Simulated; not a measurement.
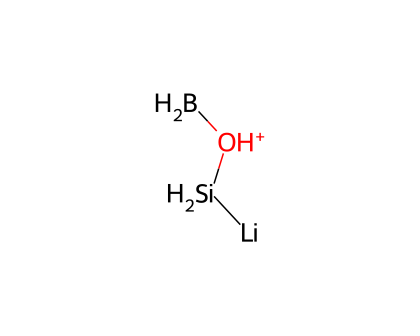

(Drawn from a calculation with the program.)

2D structure. State: charge +1, singlet.

Write the SMILES.

[Li][SiH2][OH+]B

What is the molecular formula?

BH5LiOSi, charge +1.

Cost: the PBE0-D4/def2-TZVP relaxation behind this (9 atoms in its input) took 25 s of wall time on 2 threads of Arm Neoverse V2. The host was shared, so the time is rough. The program was a development build.
